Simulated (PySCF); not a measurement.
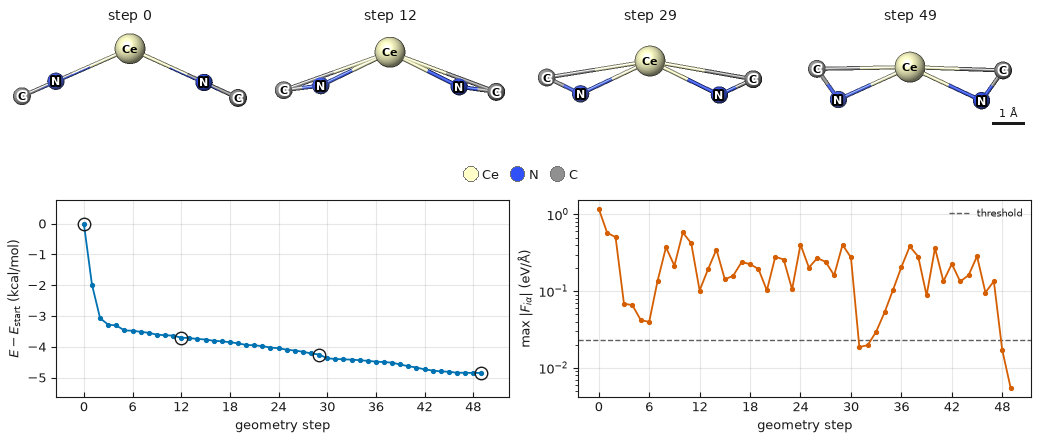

Frames of a relaxation of CeC$_{2}$N$_{2}$, marked on the history of the run. The picture is a ball-and-stick view, seen face on.

Level of theory: PySCF 2.14.0, RKS PBE0, Ce lcecp-0-SVP with ECP48, N def2-SVP, C def2-SVP; non-relativistic Hamiltonian with scalar-relativistic core potentials; density fitting. Settings: symmetry kept (C2v).

Q: What happens along the run?

A: The largest moves after the best rigid fit, 0.99 Å, are those of C atoms. Largest moves by element: C 0.99 Å, Ce 0.58 Å, N 0.58 Å. Near-neighbour distances that change, for instance: C–Ce 3.754 → 2.952 Å, Ce–N 2.574 → 2.498 Å. Bond angles that change, for instance: Ce–N–C 180.0° → 100.5°. Over 49 geometry steps the energy falls by 4.85 kcal/mol. The largest force component goes from 1.2 to 0.0055 eV/Å. The forces were under the threshold at step 31 (counted from 0), but the run went on from there. The run took 95 s on 2 threads of AMD EPYC 9R45 96-Core Processor (Zen 5) (shared host), peak memory 0.7 GiB. From step 0 to 12: N and C atoms move most (0.21 Å), energy −3.70 kcal/mol. From step 12 to 29: C atoms move most (0.41 Å), energy −0.55 kcal/mol. From step 29 to 49: C atoms move most (0.42 Å), energy −0.60 kcal/mol.

| step | E − E(0), kcal/mol | largest force component, eV/Å |
| --- | --- | --- |
| 0 | 0.00 | 1.1876 |
| 1 | -1.98 | 0.5764 |
| 2 | -3.07 | 0.5062 |
| 3 | -3.28 | 0.0687 |
| 4 | -3.30 | 0.0658 |
| 5 | -3.47 | 0.0420 |
| 6 | -3.48 | 0.0398 |
| 7 | -3.51 | 0.1365 |
| 8 | -3.55 | 0.3731 |
| 9 | -3.61 | 0.2146 |
| 10 | -3.62 | 0.5820 |
| 12 | -3.70 | 0.1020 |
| 14 | -3.74 | 0.3491 |
| 16 | -3.80 | 0.1595 |
| 18 | -3.85 | 0.2251 |
| 20 | -3.94 | 0.1022 |
| 22 | -3.98 | 0.2586 |
| 24 | -4.04 | 0.4049 |
| 26 | -4.12 | 0.2704 |
| 28 | -4.21 | 0.1607 |
| 31 | -4.40 | 0.0187 |
| 33 | -4.42 | 0.0297 |
| 35 | -4.46 | 0.1034 |
| 37 | -4.49 | 0.3834 |
| 39 | -4.57 | 0.0880 |
| 41 | -4.67 | 0.1346 |
| 43 | -4.77 | 0.1337 |
| 45 | -4.81 | 0.2853 |
| 47 | -4.84 | 0.1348 |
| 49 | -4.85 | 0.0055 |
